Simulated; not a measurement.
**AlF3HO (doublet): density, localisation and related maps**

```xyz
6

Al    0.0478   -0.1049    0.4627
F     0.1910    1.2472    1.6037
O     1.4821   -0.5432   -0.2582
H     1.6953   -0.8421   -1.1321
F    -1.4057   -0.1149   -0.2995
F    -0.0911   -0.5939    2.1635
```

All numbers below come from an electronic-structure code, UKS BHLYP-D4/def2-SVP.

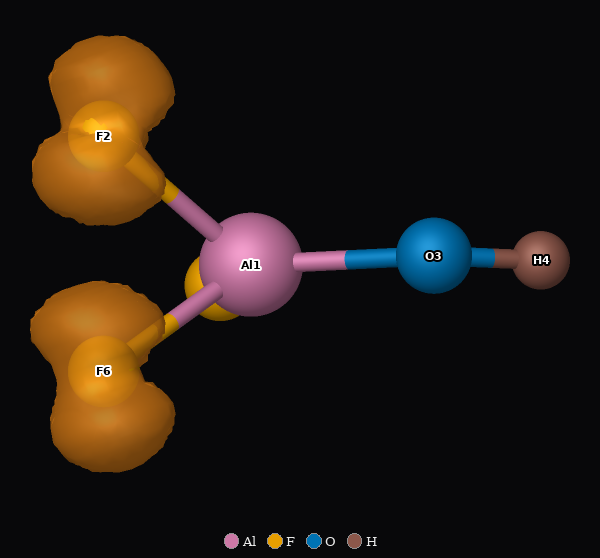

Figure 1. Isosurfaces of the spin density at +0.1 (orange) and −0.1 e/Å³ (purple), seen from one side.

Where is the unpaired spin?

The unpaired spin (1 electron) lies mostly on F2 (about 0.5) and F6 (about 0.5), in electrons by Hirshfeld's partition. Only one sign reaches the isovalue.

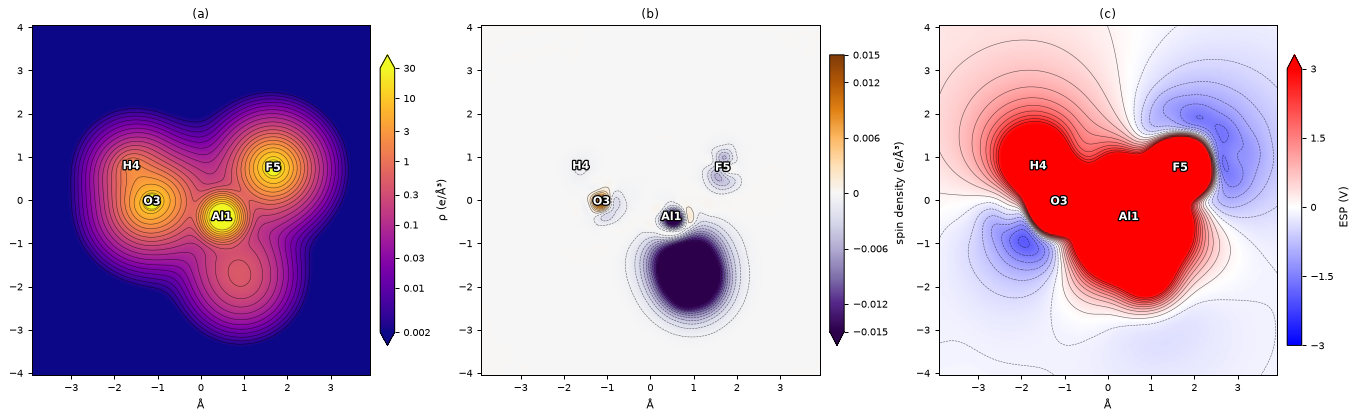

Figure 2. (a) electron density; (b) spin density (α minus β); (c) molecular electrostatic potential on the plane of atoms Al1, O3 and H4.

Read the bonding off the picture.

The plane passes through Al, O, H and F nuclei.
Al–F (1.64 Å): ρ is about 0.84 e/Å³ halfway.
Al–O (1.66 Å): ρ at the midpoint is about 0.91 e/Å³.
O–H (0.95 Å): ρ at the midpoint is about 3.8 e/Å³.

In this plane, outside the dense part of the molecule, the potential is most negative (−1.9 V) near O3.

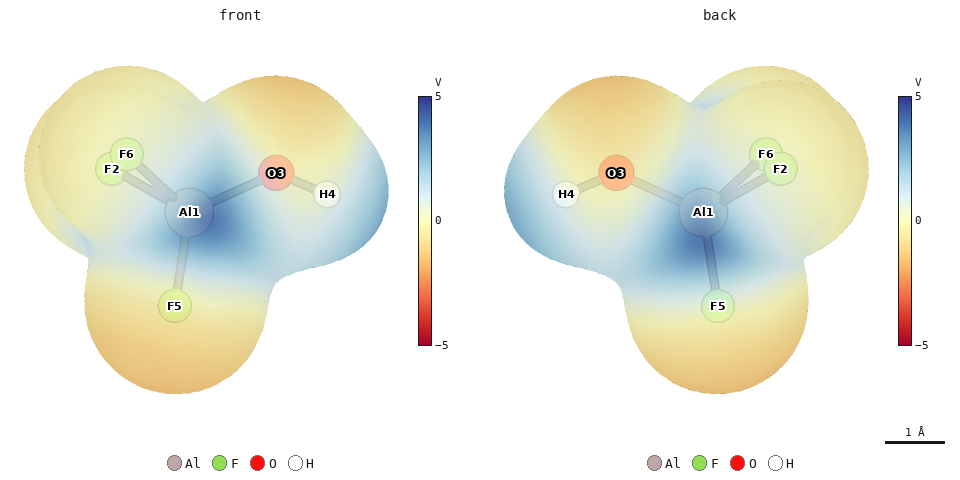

Figure 3. The electrostatic potential painted on the density surface at 0.002 e/bohr³, seen from the front and from behind; red is negative and blue positive.

Where is the surface potential most negative and most positive?

The most negative region (about −1.4 V, or −32 kcal/mol for a unit charge) lies over F5, the most positive (about +3.9 V, or +90 kcal/mol for a unit charge) over Al1.

Cost: the BHLYP-D4/def2-SVP relaxation behind this (6 atoms in its input) took 97 s (wall time) on 2 threads of AMD EPYC 7R43 (Zen 3), with a peak memory of 0.26 GiB. Command: `dft run input.yaml --threads 2 --pin off --max-ram 3072MiB --backend cpu --events-out ev --progress --plain --runs-dir out`. The host was shared with other jobs. The program was a development build.
